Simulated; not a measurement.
# Band structures of SnS₂ and SnSe₂

SnS₂ and SnSe₂ in single layers of one structure, both from a PBE calculation by the program. They differ in one element alone, S and Se, which stand in one column of the periodic table. Each panel has its zero at its own valence-band top.

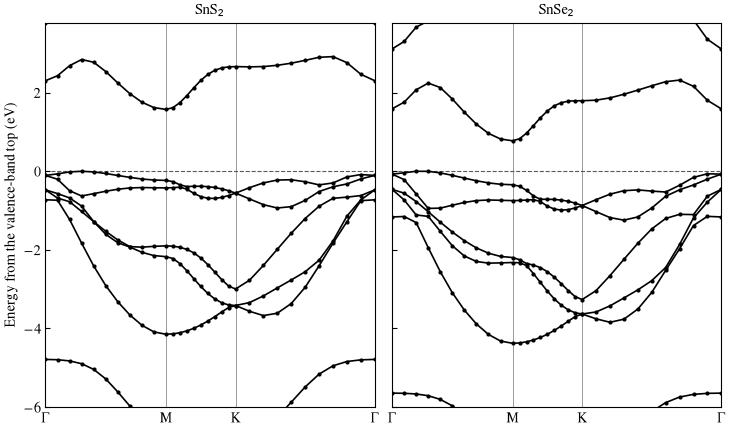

| compound | a (Å) | gap on the path (eV) | kind | valence top | conduction bottom |
| --- | --- | --- | --- | --- | --- |
| SnS₂ | 3.70 | 1.57 | indirect | between Γ and M (about 30 % of the way from Γ) | M |
| SnSe₂ | 3.83 | 0.77 | indirect | between Γ and M (about 20 % of the way from Γ) | M |

From SnS₂ to SnSe₂ the gap falls, from 1.57 to 0.77 eV. Both gaps are indirect on this path. Spin–orbit coupling is left out, which matters most for the heaviest of them.

Measured cost of the runs behind these results (SCF and bands, PBE, 3 atoms, k-mesh 6×6×1, cutoff 420 eV), on shared hosts:

| formula | hardware | wall time |
| --- | --- | --- |
| SnS2 | 8 threads of Intel Xeon 6975P-C (Granite Rapids) | 1.5 s |
| SnSe2 | 4 threads of Arm Neoverse N1 | 6.6 s |
